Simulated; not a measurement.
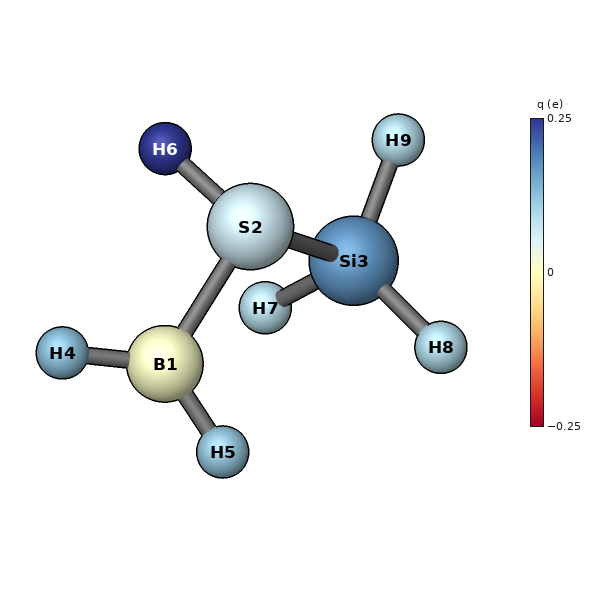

Atoms are coloured by their Mulliken charges. Charge +1, singlet. Computed geometry: PBE0-D4/def2-TZVP optimisation. No frequency run is at hand to confirm it as a minimum. Method: RKS PBE0-D4/def2-TZVP.

Which atom carries the highest charge (most positive or least negative)?

H6 (0.25 e).

And the lowest?

B1 (0.01 e).

Give the Mulliken charges atom by atom.

```csv
atom,value (e)
B1,0.01
S2,0.07
Si3,0.17
H4,0.13
H5,0.12
H6,0.25
H7,0.09
H8,0.09
H9,0.09
```

Mulliken values depend strongly on the basis set and can even reverse the polarity of a bond.

The PBE0-D4/def2-TZVP relaxation behind this (9 atoms in its input) needed 45 s of wall time on 2 threads of Arm Neoverse V1. The host was shared, and the program was a development build.
